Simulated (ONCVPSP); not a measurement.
Pseudopotential generation, with input and output: Yb

Ytterbium (Yb, Z = 70), core [Kr] 4d10 5s2, reference valence 4f14 5p6 6s2, valence charge 22. Level asked for: ONCV potential, PBEsol, scalar-relativistic, made with ONCVPSP 4.0.1.

### Input
```
# ATOM AND REFERENCE CONFIGURATION
# atsym  z   nc   nv     iexc    psfile
  Yb 70.00   10    3  -116133      upf
#
#   n    l    f
    1    0    2.00
    2    0    2.00
    2    1    6.00
    3    0    2.00
    3    1    6.00
    3    2   10.00
    4    0    2.00
    4    1    6.00
    4    2   10.00
    5    0    2.00
    4    3   14.00
    5    1    6.00
    6    0    2.00
#
# PSEUDOPOTENTIAL AND OPTIMIZATION
# lmax
    3
#
#   l,   rc,      ep,       ncon, nbas, qcut
    0    3.55    0.00    4    9    1.80
    1    1.65    0.00    5   10    4.30
    2    3.85    0.03    3    7    2.30
    3    0.75    0.00    4    9   18.50
#
# LOCAL POTENTIAL
# lloc, lpopt,  rc(5),   dvloc0
    3    5    0.75    0.00
#
# VANDERBILT-KLEINMAN-BYLANDER PROJECTORs
# l, nproj, debl
    0    3    0.70
    1    1    2.50
    2    1    1.10
    3    0    1.60
#
# MODEL CORE CHARGE
# icmod, fcfact, rcfact
    0    0.00    0.00
#
# LOG DERIVATIVE ANALYSIS
# epsh1, epsh2, depsh
   -3.00    5.00    0.02
#
# OUTPUT GRID
# rlmax, drl
    6.00    0.01
#
# TEST CONFIGURATIONS
# ncnf
    4
# nvcnf
#   n    l    f
    3
    4    3   14.00
    5    1    6.00
    6    0    1.00
#
    3
    4    3   14.00
    5    1    6.00
    6    0    0.00
#
    3
    4    3   13.00
    5    1    6.00
    6    0    0.00
#
    4
    4    3   14.00
    5    1    6.00
    6    0    0.00
    6    1    2.00
#
```

Run as:
```bash
oncvpsp.x < Yb.dat > Yb.out
```

### The program's output (extracts)
```
ONCVPSP  (Optimized Norm-Conservinng Vanderbilt PSeudopotential)
scalar-relativistic version 4.0.1

ONCVPSP  (Optimized Norm-Conservinng Vanderbilt PSeudopotential)
scalar-relativistic version 4.0.1 03/01/2019

While it is not required under the terms of the GNU GPL, it is
suggested that you cite D. R. Hamann, Phys. Rev. B 88, 085117 (2013)
in any publication utilizing these pseudopotentials.

LXC   Exchange
LXC     Perdew, Burke & Ernzerhof SOL (GGA)
LXC   Correlation
LXC     Perdew, Burke & Ernzerhof SOL (GGA)

sratom123: lschfb convergence ERROR n,l,iter=   4   3   2
```

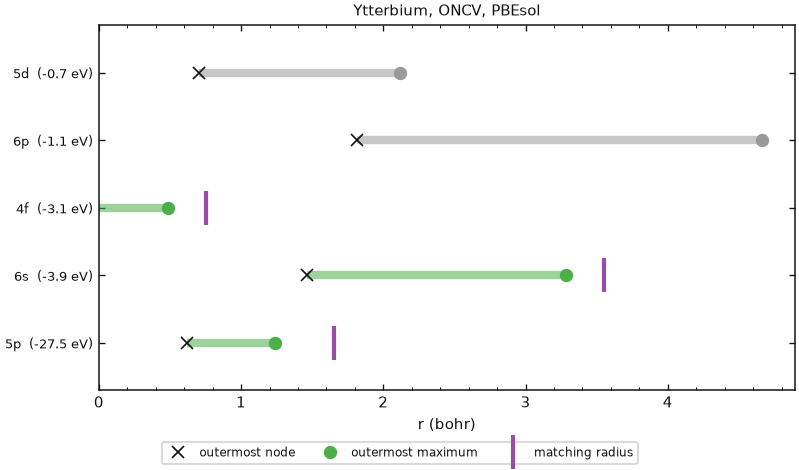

Figure 1. Outer shells of the all-electron reference atom: each bar runs from the outermost node (or the nucleus) to the outermost maximum of u(r); the tick is the radius chosen for the pseudo-wave. Shells without a tick have no pseudo-wave of their own. Levels, nodes and maxima are from ld1.x, scalar-relativistic.

- Radii against the shells: 5p: 1.65 bohr, outside the maximum; 6s: 3.55 bohr, outside the maximum; 4f: 0.75 bohr, outside the maximum.

### Outcome

- outcome: refused by the program
- hardware: 1 CPU thread, shared host

### What went wrong

The generator stopped with the message “sratom123: lschfb convergence ERROR n,l,iter= 4 3 2”. In words: the all-electron bound-state solver failed for one shell.

The ONCVPSP run behind this lasted 0.04 s of wall time on one thread (processor not recorded).
